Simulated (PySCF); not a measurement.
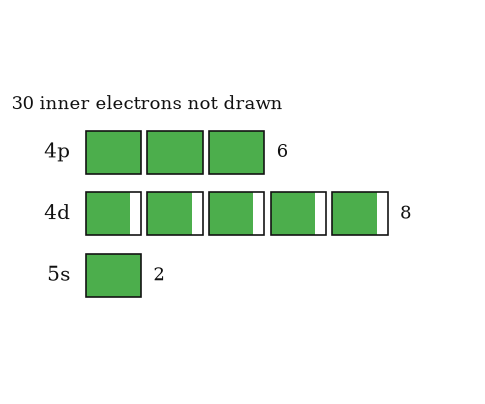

The outer shells of the nominal configuration: a box for each of the 2l + 1 orbitals, shaded by the share of the shell that is filled, with the electron count at the right.

## Atomic calculation, with input and output: Rh⁻

- system: Rh⁻, configuration 1s2 2s2 2p6 3s2 3p6 3d10 4s2 4p6 4d8 5s2, multiplicity 3.
- method: unrestricted PBE0, aug-cc-pwCVTZ-PP with ECP28, scalar-relativistic core potential (PySCF)

**Input**
```python
from pyscf import gto, scf, dft, mp, cc
mol = gto.M(atom="Rh 0 0 0", charge=-1, spin=2, symmetry="D2h",
            basis="aug-cc-pwCVTZ-PP",
            ecp="aug-cc-pwCVTZ-PP")
mf = dft.UKS(mol, xc="PBE0")
mf.irrep_nelec = {'Ag': (4, 2), 'B1g': (1, 1), 'B2g': (1, 1), 'B3g': (1, 1), 'B1u': (1, 1), 'B2u': (1, 1), 'B3u': (1, 1)}
mf.kernel()
```

The script is an equivalent of what the driver set up; the driver started from orbitals of its own, so the log can be shorter than this script's would be, and it computed the properties (radii, ⟨L²⟩, response) afterwards. It held the occupations shell by shell, which the script's counts by irreducible representation don't always enforce.

**Log (extracts)**
```
damping factor = 0
level_shift factor = 0
DIIS = <class 'pyscf.scf.diis.CDIIS'>
diis_start_cycle = 1
diis_space = 10
diis_damp = 0
SCF conv_tol = 1e-09
SCF conv_tol_grad = None
number electrons alpha = 10  beta = 8
XC functionals = PBE0
    C. Adamo and V. Barone.,  J. Chem. Phys. 110, 6158 (1999)
    M. Ernzerhof and G. E. Scuseria.,  J. Chem. Phys. 110, 5029 (1999)
cycle= 1 E= -110.155328450184  delta_E= -0.0156  |g|= 0.0485  |ddm|= 0.708
cycle= 2 E= -110.155474426645  delta_E= -0.000146  |g|= 0.0494  |ddm|= 0.12
cycle= 3 E= -110.156190776582  delta_E= -0.000716  |g|= 0.014  |ddm|= 0.041
cycle= 4 E= -110.156292025333  delta_E= -0.000101  |g|= 0.00212  |ddm|= 0.0412
cycle= 5 E= -110.156301366834  delta_E= -9.34e-06  |g|= 0.000464  |ddm|= 0.0151
cycle= 6 E= -110.156302761005  delta_E= -1.39e-06  |g|= 3.69e-05  |ddm|= 0.0109
cycle= 7 E= -110.156302763604  delta_E= -2.6e-09  |g|= 2.31e-06  |ddm|= 0.000441
cycle= 8 E= -110.15630276361  delta_E= -5.68e-12  |g|= 6.13e-07  |ddm|= 1.72e-05
converged SCF energy = -110.15630276361  <S^2> = 2.0183384  2S+1 = 3.0122008
```

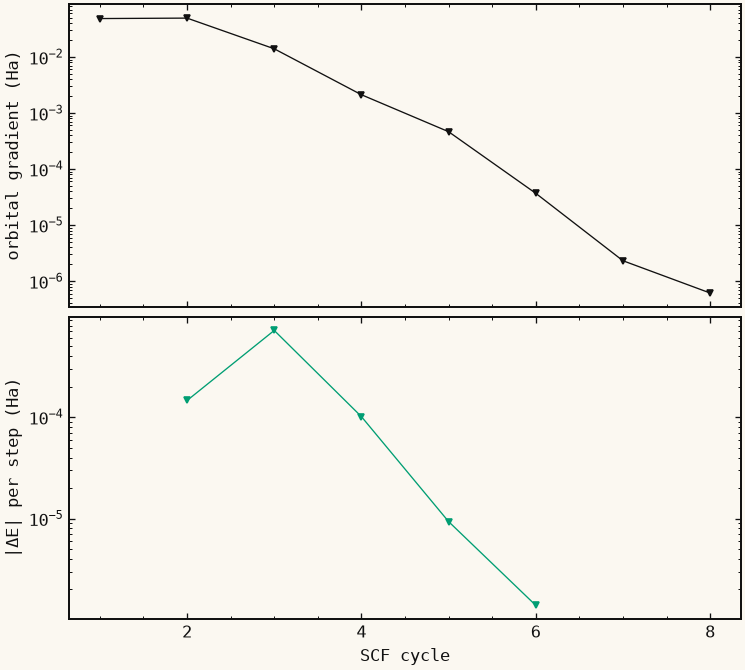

Convergence: orbital gradient and change of the energy from step to step (the smallest changes aren't drawn) against the SCF cycle. The residual falls almost steadily, with no more than small rises or pauses. It goes from 0.049 to 6.1×10⁻⁷ in 8 steps.

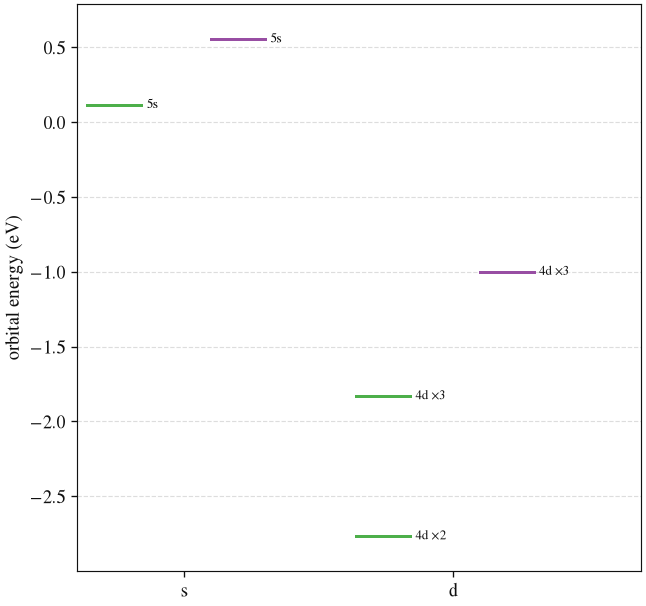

Orbital energies of the mean field, from the top down to −2.77 eV, by angular momentum, α spin at the left of each column and β at the right; ×n counts the orbitals under one label. The highest filled orbital is 5s β at 0.555 eV, the lowest empty one p β at 2.54 eV. A filled level above zero isn't a property of the atom (see the remarks).

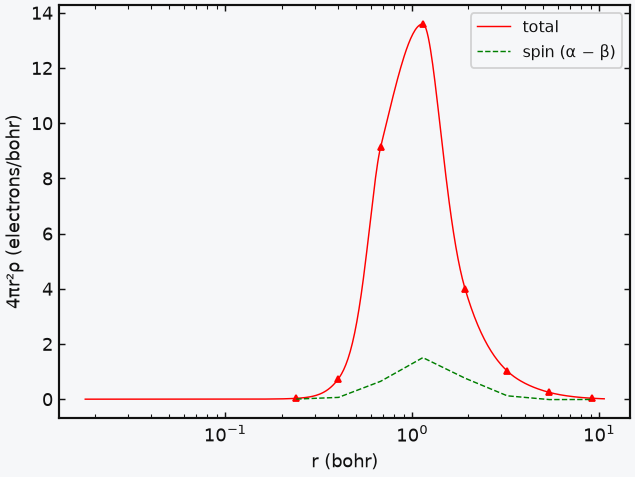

Spherically averaged radial density 4πr²ρ of the mean field (valence electrons alone, under a core potential) and its spin part; markers are the stored points, which are sparse, and the line is a monotone interpolation between them. The largest stored value is 13.6 electrons/bohr at r = 1.1 bohr. Root-mean-square radii of the shells: 4s 1.05, 4p 1.17, 4d 1.82, 5s 4.62 bohr. That of 5s is set by the basis, since the level lies above zero.

**Results in brief**

| quantity | value |
| --- | --- |
| outcome | converged; a filled orbital lies above zero |
| total energy (valence electrons, under a core potential) | −110.156303 hartree |
| ⟨S²⟩ | 2.018 |
| ⟨L²⟩ | 12.03 |
| SCF iterations | 8 |
| hardware | 1 CPU thread, shared host |
| CPU time | 6.1 s (integrals apart) |

**Notes**

The highest filled orbital (5s, 0.555 eV) lies above zero. That is common for anions, where the functional's self-interaction leaves the outer electrons unbound; only the finite basis holds them, so such levels depend on it.
